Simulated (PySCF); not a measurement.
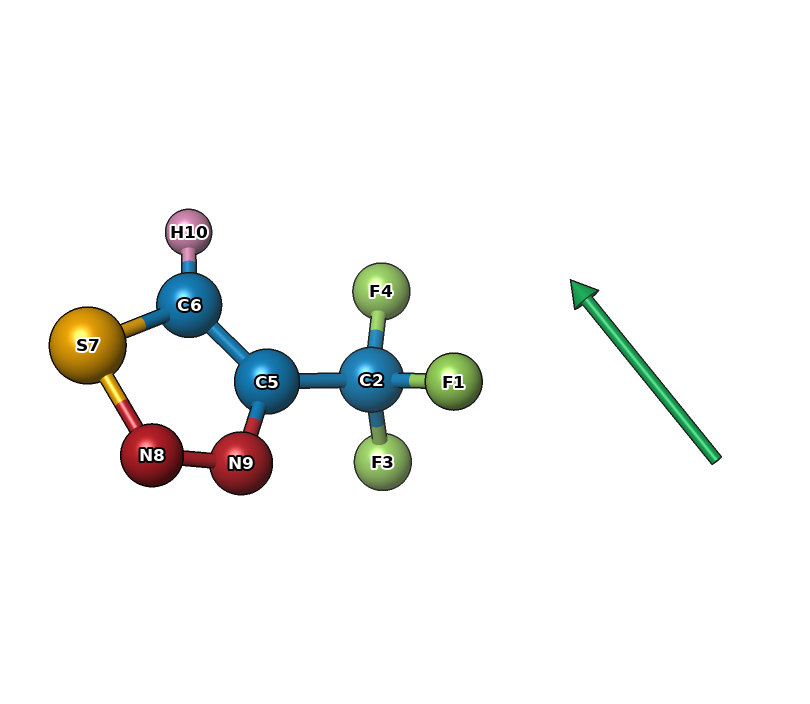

The arrow beside the molecule shows the direction of the dipole moment, from the negative to the positive end (its length means nothing). Computed geometry: GFN2-xTB optimisation. No frequency run is at hand to confirm it as a minimum. Level of theory: B3LYP/def2-SVPD, gas phase (PySCF 2.14.0).

Question: How large is the dipole moment?

Answer: 3.86 D; it points from the side of F1, F3 to the side of H10 (the outermost atoms at the two ends).

Timing: the TDDFT B3LYP/def2-SVPD run behind this (10 atoms in its input) took 96 s of wall time on one thread (processor not recorded).
